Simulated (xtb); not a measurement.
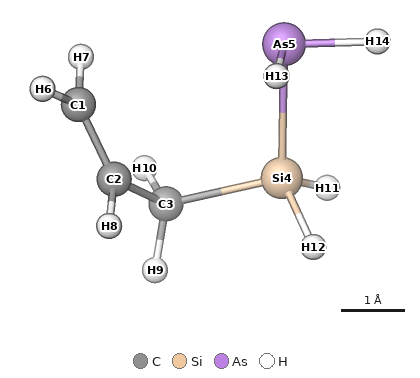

Figure 1. The structure as given in the input (ball-and-stick view, seen at a tilt; atoms are numbered from 1 in the order of the input). Bond lengths as drawn: As–H 1.49 Å, As–Si 2.31 Å, C–C 1.33 to 1.50 Å, C–H 1.08 to 1.10 Å, C–Si 1.93 Å and H–Si 1.46 Å.

## C₃H₉AsSi: molecular dynamics

- system: C₃H₉AsSi, SMILES C=CC[SiH2][AsH2]
- method: GFN1-xTB (xtb 6.7.1)

The geometry was optimised with GFN1-xTB.

### Input (input.xyz)
```
14

C     -0.80261000     1.68646500     0.87103500
C     -1.15919800     0.41246200     0.74761800
C     -1.17102900    -0.33716400    -0.55375000
Si     0.54690200    -1.19211800    -0.77399000
As     2.14839800     0.39450000    -0.27568900
H     -0.78860100     2.18511200     1.83039400
H     -0.55421300     2.30069800     0.01443100
H     -1.42189500    -0.16548600     1.63038700
H     -2.01556500    -1.03764600    -0.56035600
H     -1.35275200     0.37275600    -1.37397800
H      0.58213400    -1.68988200    -2.14541800
H      0.50184200    -2.41114100     0.02876400
H      2.19208800    -0.01172500     1.15973700
H      3.29450000    -0.50683900    -0.59920600
```

### File .CHRG
```
0
```

### File .UHF
```
0
```

### File xtb.inp
```
$md
   temp=500
   time=0.2
   step=0.1
   dump=20
   hmass=1
   shake=0
   nvt=false
$end
```

Launched with:
```bash
xtb input.xyz -I xtb.inp --md --gfn 1 -P 1 > run.log
```

### The program's output
```
* xtb version 6.7.1
   ID    Z sym.   atoms
    1    6 C      1-3
    2   14 Si     4
    3   33 As     5
    4    1 H      6-14

           -------------------------------------------------
          |                Calculation Setup                |
           -------------------------------------------------

          program call               : xtb input.xyz -I xtb.inp --md --gfn 1 -P 1
          coordinate file            : input.xyz
          omp threads                :                     1

           -------------------------------------------------
          |                 G F N 1 - x T B                 |
           -------------------------------------------------

      * Hamiltonian:
        H0-scaling (s, p, d)           1.850000    2.250000    2.000000
        zeta-weighting                 0.000000
      * Dispersion:
        s8                             2.400000
        a1                             0.630000
        a2                             5.000000
        s9                             0.000000
      * Repulsion:
        kExp                           1.500000
        rExp                           1.000000
      * Coulomb:
        alpha                          2.000000
        third order                    atomic
        anisotropic                    false
      * Halogen bond correction:
        rad-scale                      1.300000
        damping                        0.440000

          ...................................................
          :                      SETUP                      :
          :.................................................:
          :  # basis functions                  50          :
          :  # atomic orbitals                  48          :
          :  # shells                           30          :
          :  # electrons                        30          :
          :  # halogen bonds                     0          :
          :  max. iterations                   250          :
          :  Hamiltonian                  GFN1-xTB          :
          :  restarted?                      false          :
          :  GBSA solvation                  false          :
          :  PC potential                    false          :
          :  electronic temp.          300.0000000     K    :
          :  accuracy                    1.0000000          :
          :  -> integral cutoff          0.2500000E+02      :
          :  -> integral neglect         0.1000000E-07      :
          :  -> SCF convergence          0.1000000E-05 Eh   :
          :  -> wf. convergence          0.2000000E-04 e    :
          :  Broyden damping             0.4000000          :
          :  net charge                          0          :
          :  unpaired electrons                  0          :
          ...................................................

 iter      E             dE          RMSdq      gap      omega  full diag
   1    -15.4580482 -0.154580E+02  0.714E+00    4.38       0.0  T
   2    -15.4328295  0.252188E-01  0.476E+00    4.17       1.0  T
   3    -15.0495818  0.383248E+00  0.413E+00    2.73       1.0  T
   4    -15.5672148 -0.517633E+00  0.482E-01    4.21       1.0  T
   5    -15.5702655 -0.305062E-02  0.106E-01    4.28       1.0  T
   6    -15.5702955 -0.300471E-04  0.508E-02    4.35       1.0  T
   7    -15.5703198 -0.243031E-04  0.243E-02    4.33       1.1  T
   8    -15.5703254 -0.560831E-05  0.664E-03    4.33       4.0  T
   9    -15.5703258 -0.415913E-06  0.137E-03    4.33      19.6  T
  10    -15.5703259 -0.189893E-07  0.240E-04    4.33     111.5  T
  11    -15.5703259  0.502123E-10  0.131E-04    4.33     203.5  T
  12    -15.5703259 -0.285638E-09  0.152E-05    4.33    1757.8  T

   *** convergence criteria satisfied after 12 iterations ***

         #    Occupation            Energy/Eh            Energy/eV
      -------------------------------------------------------------
         1        2.0000           -0.7171754             -19.5153
       ...           ...                  ...                  ...
         9        2.0000           -0.4872377             -13.2584
        10        2.0000           -0.4776525             -12.9976
        11        2.0000           -0.4675591             -12.7229
        12        2.0000           -0.4585825             -12.4787
        13        2.0000           -0.4531771             -12.3316
        14        2.0000           -0.4146815             -11.2841
        15        2.0000           -0.3991603             -10.8617 (HOMO)
        16                         -0.2401133              -6.5338 (LUMO)
        17                         -0.2073716              -5.6429
        18                         -0.2028000              -5.5185
        19                         -0.1792004              -4.8763
        20                         -0.1543471              -4.2000
       ...                                ...                  ...
        48                          1.6127813              43.8860
      -------------------------------------------------------------
                  HL-Gap            0.1590470 Eh            4.3279 eV
             Fermi-level           -0.3196368 Eh           -8.6978 eV

 SCC (total)                   0 d,  0 h,  0 min,  0.016 sec
 SCC setup                      ...        0 min,  0.000 sec (  0.579%)
 Dispersion                     ...        0 min,  0.000 sec (  0.273%)
 classical contributions        ...        0 min,  0.000 sec (  0.122%)
 integral evaluation            ...        0 min,  0.004 sec ( 24.137%)
 iterations                     ...        0 min,  0.005 sec ( 28.224%)
 molecular gradient             ...        0 min,  0.007 sec ( 45.608%)
 printout                       ...        0 min,  0.000 sec (  0.995%)

         :::::::::::::::::::::::::::::::::::::::::::::::::::::
         ::                     SUMMARY                     ::
         :::::::::::::::::::::::::::::::::::::::::::::::::::::
         :: total energy             -15.384507667537 Eh    ::
         :: gradient norm              0.000024605974 Eh/a0 ::
         :: HOMO-LUMO gap              4.327889154569 eV    ::
         ::.................................................::
         :: SCC energy               -15.570325853928 Eh    ::
         :: -> electrostatic           0.003866618902 Eh    ::
         :: repulsion energy           0.192021727467 Eh    ::
         :: dispersion energy         -0.006203541076 Eh    ::
         :: halogen bond corr.         0.000000000000 Eh    ::
         :: add. restraining           0.000000000000 Eh    ::
         :: total charge               0.000000000000 e     ::
         :::::::::::::::::::::::::::::::::::::::::::::::::::::

           -------------------------------------------------
          |                Property Printout                |
           -------------------------------------------------

    * Orbital Energies and Occupations

         #    Occupation            Energy/Eh            Energy/eV
      -------------------------------------------------------------
         1        2.0000           -0.7171754             -19.5153
       ...           ...                  ...                  ...
         3        2.0000           -0.6268805             -17.0583
         4        2.0000           -0.5960174             -16.2185
         5        2.0000           -0.5819561             -15.8358
         6        2.0000           -0.5473611             -14.8945
         7        2.0000           -0.5197688             -14.1436
         8        2.0000           -0.4953451             -13.4790
         9        2.0000           -0.4872377             -13.2584
        10        2.0000           -0.4776525             -12.9976
        11        2.0000           -0.4675591             -12.7229
        12        2.0000           -0.4585825             -12.4787
        13        2.0000           -0.4531771             -12.3316
        14        2.0000           -0.4146815             -11.2841
        15        2.0000           -0.3991603             -10.8617 (HOMO)
        16                         -0.2401133              -6.5338 (LUMO)
        17                         -0.2073716              -5.6429
        18                         -0.2028000              -5.5185
        19                         -0.1792004              -4.8763
        20                         -0.1543471              -4.2000
        21                         -0.1274954              -3.4693
        22                         -0.1135537              -3.0900
        23                         -0.1015140              -2.7623
        24                         -0.0949753              -2.5844
        25                         -0.0790833              -2.1520
        26                         -0.0757063              -2.0601
       ...                                ...                  ...
        48                          1.6127813              43.8860
      -------------------------------------------------------------
                  HL-Gap            0.1590470 Eh            4.3279 eV
             Fermi-level           -0.3196368 Eh           -8.6978 eV

  Mulliken/CM5 charges         n(s)   n(p)   n(d)
     1C    -0.10885 -0.21085   1.043  3.066  0.000
     2C     0.00393 -0.05553   1.069  2.927  0.000
     3C    -0.14927 -0.21718   1.034  3.116  0.000
     4Si    0.17841 -0.07234   1.312  1.926  0.583
     5As    0.05856 -0.04321   1.771  3.123  0.048
     6H     0.02849  0.08143   0.972  0.000  0.000
     7H     0.02456  0.07871   0.975  0.000  0.000
     8H     0.02372  0.07987   0.976  0.000  0.000
     9H     0.04895  0.10510   0.951  0.000  0.000
    10H     0.04742  0.10490   0.953  0.000  0.000
    11H    -0.07535  0.01116   1.075  0.000  0.000
    12H    -0.07314  0.01320   1.073  0.000  0.000
    13H    -0.00096  0.06553   1.001  0.000  0.000
    14H    -0.00650  0.05921   1.006  0.000  0.000

Wiberg/Mayer (AO) data.
largest (>0.10) Wiberg bond orders for each atom

 ---------------------------------------------------------------------------
     #   Z sym  total        # sym  WBO       # sym  WBO       # sym  WBO
 ---------------------------------------------------------------------------
     1   6 C    3.993 --     2 C    1.913     6 H    0.979     7 H    0.977
     2   6 C    3.992 --     1 C    1.913     3 C    1.016     8 H    0.972
     3   6 C    3.960 --     2 C    1.016     4 Si   0.984     9 H    0.934
                            10 H    0.931
     4  14 Si   4.326 --     5 As   1.151     3 C    0.984    11 H    0.929
                            12 H    0.925
     5  33 As   3.122 --     4 Si   1.151    14 H    0.933    13 H    0.928
     6   1 H    1.007 --     1 C    0.979
     7   1 H    1.006 --     1 C    0.977
     8   1 H    1.004 --     2 C    0.972
     9   1 H    1.003 --     3 C    0.934
    10   1 H    1.003 --     3 C    0.931
    11   1 H    0.990 --     4 Si   0.929
    12   1 H    0.991 --     4 Si   0.925
    13   1 H    1.003 --     5 As   0.928
    14   1 H    1.000 --     5 As   0.933
 ---------------------------------------------------------------------------

Topologies differ in total number of bonds
Writing topology from bond orders to xtbtopo.mol

 dipole moment from electron density (au)
     X       Y       Z
   0.0351  -0.0251   0.0842  total (Debye):    0.240

           -------------------------------------------------
          | TOTAL ENERGY              -15.384507667537 Eh   |
          | GRADIENT NORM               0.000024605974 Eh/α |
          | HOMO-LUMO GAP               4.327889154569 eV   |
           -------------------------------------------------
           -------------------------------------------------
          |               Molecular Dynamics                |
           -------------------------------------------------
 trajectories on xtb.trj or xtb.trj.<n>

 MD time /ps        :    0.20
 dt /fs             :    0.10
 SCC accuracy       :    2.00
 temperature /K     :  500.00
 max steps          :  2000
 block length (av.) :  5000
 dumpstep(trj) /fs  :   20.00   200
 dumpstep(coords)/fs: 1000.00 10000
 H atoms mass (amu) :     1
 # deg. of freedom  :    42
 SHAKE off
         time (ps)    <Epot>      Ekin   <T>   T     Etot       error
      0    0.00      0.00000   0.1948    0.    0.   -15.18975    0.0000
    200    0.02    -15.22577   0.0650 1279.  978.   -15.21759    0.0013
    400    0.04    -15.26436   0.0685 1291. 1030.   -15.21535   -0.0011
    600    0.06    -15.27248   0.1063 1223. 1598.   -15.21638   -0.0001
    800    0.08    -15.27874   0.0737 1221. 1109.   -15.21835    0.0019
   1000    0.10    -15.28480   0.1066 1255. 1604.   -15.21457   -0.0019
   1200    0.12    -15.28691   0.0779 1249. 1171.   -15.21785    0.0014
   1400    0.14    -15.28727   0.0664 1227.  998.   -15.21485   -0.0016
   1600    0.16    -15.28920   0.1023 1236. 1538.   -15.21592   -0.0006
   1800    0.18    -15.29024   0.0728 1235. 1095.   -15.21773    0.0012
 average properties
 Epot               :  -15.291946712355099
 Epot (accurate SCC):  -15.299348914947617
 Ekin               :   8.3024131451685163E-002
 Etot               :  -15.208922580903412
 T                  :   1248.4272323602738
 normal exit of md()

------------------------------------------------------------------------
------------------------------------------------------------------------
 total:
 *  cpu-time:     0 d,  0 h,  0 min, 27.703 sec
 * ratio c/w:     1.000 speedup
 SCF:
 *  cpu-time:     0 d,  0 h,  0 min,  0.016 sec
 * ratio c/w:     0.991 speedup
 MD:
 *  cpu-time:     0 d,  0 h,  0 min, 27.679 sec
 * ratio c/w:     1.000 speedup
```

### Trajectory as extended XYZ (Å, eV, eV/Å), 10 frames, from step=0 to step=9
```
14
Properties=species:S:1:pos:R:3 step=0 time_fs=0.0 energy=-418.63378
C    -0.8026    1.6865    0.8710
C    -1.1592    0.4125    0.7476
C    -1.1710   -0.3372   -0.5537
Si    0.5469   -1.1921   -0.7740
As    2.1484    0.3945   -0.2757
H    -0.7886    2.1851    1.8304
H    -0.5542    2.3007    0.0144
H    -1.4219   -0.1655    1.6304
H    -2.0156   -1.0376   -0.5604
H    -1.3527    0.3728   -1.3740
H     0.5821   -1.6899   -2.1454
H     0.5018   -2.4111    0.0288
H     2.1921   -0.0117    1.1597
H     3.2945   -0.5068   -0.5992
14
Properties=species:S:1:pos:R:3 step=1 time_fs=20.0 energy=-415.86066
C    -0.7992    1.7727    0.9028
C    -1.1783    0.5070    0.7394
C    -1.0108   -0.4534   -0.4113
Si    0.6109   -1.1250   -0.8417
As    2.1044    0.3346   -0.2783
H    -1.3459    2.5360    1.6914
H    -0.0269    2.1427    0.4829
H    -2.0052    0.0976    1.5393
H    -1.8500   -1.1621   -0.3140
H    -1.7135    0.0674   -1.3081
H     0.9435   -1.1604   -2.4007
H     0.6620   -2.4786   -0.2040
H     2.0457    0.8989    1.1865
H     3.5171   -0.0268   -0.5062
14
Properties=species:S:1:pos:R:3 step=2 time_fs=40.0 energy=-415.89536
C    -0.7468    1.7641    0.9169
C    -1.4470    0.6498    0.7613
C    -1.1162   -0.3987   -0.2546
Si    0.7241   -1.2989   -0.9269
As    2.1256    0.3901   -0.2808
H    -0.8256    2.5135    1.9384
H    -0.2326    2.2402    0.1098
H    -2.3047    0.4665    1.6129
H    -1.8122   -1.3194   -0.1446
H    -1.6013   -0.2952   -1.2613
H     0.5561   -0.8853   -2.5016
H     0.3468   -2.7538   -0.8508
H     1.9161    0.0050    1.3389
H     3.2798   -0.6005    0.1865
14
Properties=species:S:1:pos:R:3 step=3 time_fs=60.0 energy=-416.95112
C    -0.7566    1.7793    0.8485
C    -1.4091    0.6151    0.7732
C    -1.1942   -0.5044   -0.2257
Si    0.5842   -1.3063   -1.0060
As    2.1825    0.4167   -0.2405
H    -1.0175    2.6419    1.5741
H     0.2395    1.9368    0.1888
H    -2.1814    0.4678    1.5552
H    -1.8207   -1.4634   -0.0630
H    -1.6350   -0.1678   -1.1043
H     0.2027   -1.4264   -2.4546
H     0.9172   -2.7320   -0.5458
H     1.3556    0.1788    1.0652
H     3.5278   -0.3496   -0.2548
14
Properties=species:S:1:pos:R:3 step=4 time_fs=80.0 energy=-416.11926
C    -0.7586    1.6987    0.7284
C    -1.2450    0.4609    0.7319
C    -1.1623   -0.6433   -0.2968
Si    0.4403   -1.1172   -0.9686
As    2.2024    0.4091   -0.2265
H    -1.1925    2.3418    1.2854
H     0.1741    2.0723    0.0208
H    -2.0452    0.3009    1.2712
H    -1.6726   -1.4038    0.2197
H    -1.8089   -0.0556   -1.0474
H     0.0615   -1.8194   -2.0821
H     0.8882   -2.0345    0.1008
H     2.2196    0.1676    1.1804
H     3.1867   -0.7371   -0.2932
14
Properties=species:S:1:pos:R:3 step=5 time_fs=100.0 energy=-416.91142
C    -0.7117    1.6450    0.6083
C    -1.3570    0.4476    0.7736
C    -1.4358   -0.6681   -0.3865
Si    0.5297   -0.9893   -0.7918
As    2.2201    0.3924   -0.2465
H    -0.4430    2.1753    1.4598
H    -0.5631    2.0710   -0.4597
H    -1.5477    0.1064    1.7928
H    -1.6410   -1.5126    0.2295
H    -2.1401   -0.3409   -1.2635
H     0.8714   -1.3100   -2.2876
H     0.6314   -2.3559   -0.4038
H     1.9166   -0.4610    0.8424
H     2.9534   -0.7737   -0.7037
14
Properties=species:S:1:pos:R:3 step=6 time_fs=120.0 energy=-416.21792
C    -0.7992    1.5576    0.4492
C    -1.3011    0.3422    0.7338
C    -1.5328   -0.5655   -0.3121
Si    0.4937   -0.9817   -0.7485
As    2.2486    0.3737   -0.2358
H    -0.4368    2.3275    1.3729
H    -0.7509    1.9491   -0.4735
H    -1.2479   -0.1059    1.8702
H    -2.2007   -1.5244   -0.1144
H    -1.7237    0.0357   -1.2192
H     0.0941   -0.3780   -2.1836
H     0.7090   -2.4462   -0.5997
H     2.7868    0.2894    1.1107
H     3.2293   -0.2809   -1.0775
14
Properties=species:S:1:pos:R:3 step=7 time_fs=140.0 energy=-415.82387
C    -0.9187    1.6136    0.4665
C    -1.0982    0.3407    0.7747
C    -1.3917   -0.6475   -0.3622
Si    0.3289   -1.0228   -0.7965
As    2.2735    0.4006   -0.2118
H    -0.7845    2.7225    1.0791
H    -0.7664    1.8331   -0.4993
H    -1.4629    0.0259    1.8990
H    -2.2371   -1.4026   -0.0060
H    -1.9354   -0.1578   -1.0554
H     0.7835   -0.6513   -2.2131
H     0.3172   -2.6062   -0.9425
H     3.3213   -0.0449    0.9432
H     3.2973   -0.3856   -1.0657
14
Properties=species:S:1:pos:R:3 step=8 time_fs=160.0 energy=-416.82957
C    -0.9528    1.7255    0.4771
C    -1.2344    0.4554    0.7740
C    -1.3757   -0.6021   -0.2281
Si    0.4639   -1.0979   -0.9379
As    2.2688    0.4047   -0.1918
H    -0.7166    2.3597    1.4134
H    -1.1193    2.3227   -0.4183
H    -0.8118    0.2492    1.7698
H    -1.7444   -1.4712    0.2206
H    -2.2974   -0.5851   -0.9013
H     0.2522   -1.0573   -2.3012
H     0.5866   -2.5045   -0.4251
H     1.9663   -0.8837    0.8376
H     2.8278   -0.5633   -1.3158
14
Properties=species:S:1:pos:R:3 step=9 time_fs=180.0 energy=-416.07724
C    -1.0884    1.9283    0.5976
C    -1.1276    0.5667    0.7759
C    -1.2567   -0.6607   -0.0721
Si    0.5742   -1.0515   -1.0641
As    2.1946    0.3427   -0.1970
H    -0.7773    2.5647    1.2396
H    -1.2945    2.2747   -0.5381
H    -1.1081    0.3198    1.7320
H    -1.6799   -1.5461    0.3816
H    -1.9037   -0.6008   -1.1637
H     0.1712   -1.7058   -2.2900
H     0.9333   -2.3091   -0.5410
H     2.4034   -0.5691    1.2012
H     3.5757   -0.2853   -0.5502
```

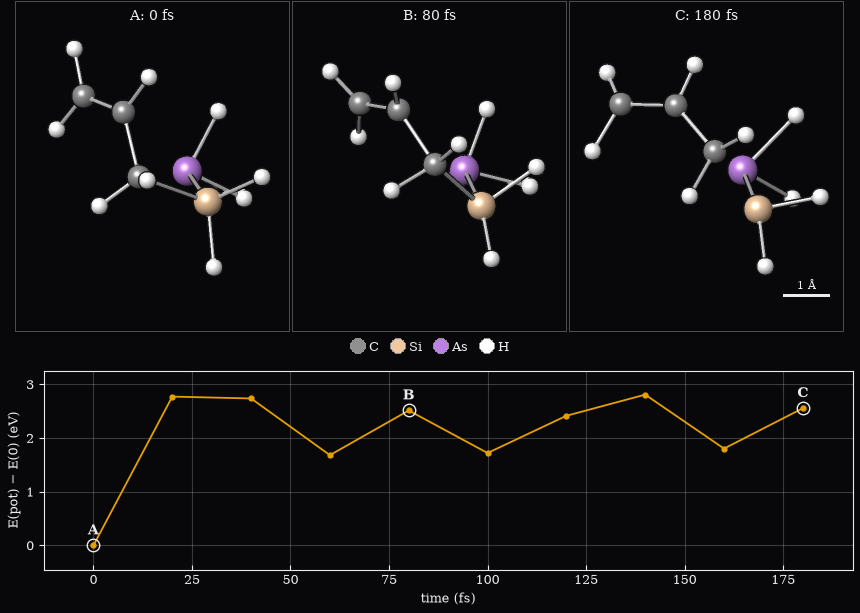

Figure 2. Frames of the molecular dynamics (ball-and-stick, seen at a tilt) above the curves, on which the letters mark them. The trajectory kept here has 10 frames over 180 fs. The potential energy ends 2.557 eV above its first value. After an unweighted best fit of the last frame on the first, the root-mean-square displacement is 0.57 Å, and H13 has moved furthest (0.96 Å).

### Results in brief

- outcome: finished
- trajectory: 10 frames kept, 180 fs
- electrons treated: 30
- potential energy (first step): −15.384508 hartree
- dispersion energy (first step): −0.006204 hartree
- basis functions (first step): 50
- hardware: 1 thread of Intel Xeon @ 2.70GHz, 189 GiB of memory available, shared host
- wall time: 28 s
- peak memory: 0.07 GiB

So short a trajectory is not equilibrated.
